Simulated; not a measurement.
# SbAsSe4: what the fields show

Input file:

```
crystal:
  lattice:
    - [4.5423684075, 0.0, 0.0]
    - [0.0, 4.5423684075, 0.0]
    - [0.0, 0.0, 7.2272964944]
  atoms:
    - { symbol: Sb, position: [0.0, 0.0, 0.0] }
    - { symbol: As, position: [0.5, 0.5, 0.5] }
    - { symbol: Se, position: [0.5, 0.0, 0.7356639839] }
    - { symbol: Se, position: [0.0, 0.5, 0.2643360161] }
    - { symbol: Se, position: [0.5, 0.0, 0.2643360161] }
    - { symbol: Se, position: [0.0, 0.5, 0.7356639839] }
kpoints:
  mp_grid: { grid: [6, 6, 4] }
  band_path:
    path:
      - [0.0, 0.0, 0.0]
      - [0.0, 0.5, 0.0]
      - [0.5, 0.5, 0.0]
      - [0.0, 0.0, 0.5]
      - [0.0, 0.5, 0.5]
      - [0.5, 0.5, 0.5]
    npoints: 1
hamiltonian:
  xc: r2scan
  dispersion: rvv10
scf:
  occupations: { method: fermi_dirac, width: 0.03 }
  n_extra_bands: 5
output:
  forces: true
  stress: true
  eigenvalues: true
  write_density: true
  write_potential: true
  elf: true
  volumetric_format: npy
```

Launched as:

```sh
dft run input.yaml --threads 2 --pin off --max-ram 2211MiB --backend cpu --events-out ev --progress --plain --runs-dir out
```

Below, planes, directions and counts refer to the conventional cell (a = 4.54 Å, b = 4.54 Å, c = 7.23 Å, α = 90.00°, β = 90.00°, γ = 90.00°).

Space group P4/mmm; a cell that goes back to a database of computed crystals (as listed there, or changed since), not necessarily the ambient phase; started from the NaHoF4-123 prototype, which need not be the ambient phase.

Level of theory: DFT, r2SCAN+rVV10, plane waves, PAW.

In a PAW calculation such maps are meaningful between the atoms, not at the nuclei.

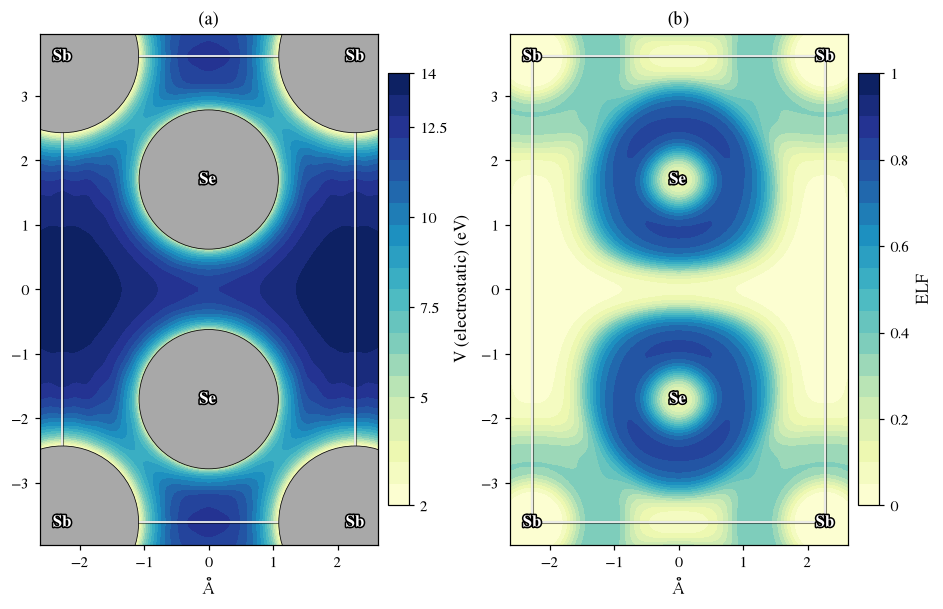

Figure 1. (a) electrostatic potential (local pseudopotential plus Hartree) felt by an electron; (b) electron localisation function on the (010) plane of the conventional cell. Grey discs cover the atomic cores in the potential map.

### Read the bonding off the picture.

- The section cuts through Sb and Se sites.
- Sb–Se (2.97 Å): the ELF is about 0.45 at the midpoint.
- Outside the cores the potential energy rises away from the atoms and is highest about 2.8 Å from the nearest atoms; its zero is arbitrary.

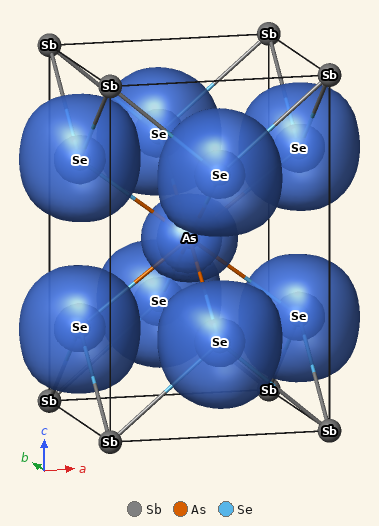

Figure 2. Isosurface of the electron localisation function at 0.6 (blue), seen slightly off an axis. Core shells and regions of very low density are left out. Sticks mark near contacts.

### What do the ELF domains correspond to?

At this value the surface marks out one region wrapped around As (its valence shell) and four regions wrapped around Se (the valence shell of each), counted in one cell of 6 atoms. Any copies at cell faces, edges or corners count once.


As–Se (2.84 Å): the ELF is about 0.45 at the midpoint.

Cost: the r2SCAN+rVV10 single point behind this (6 atoms in its input) needed 62 s (wall time) on 2 threads of Intel Xeon at 2.5 GHz (Skylake/Cascade Lake), with a peak memory of 1 GiB. The host was shared, and the program was a development build.
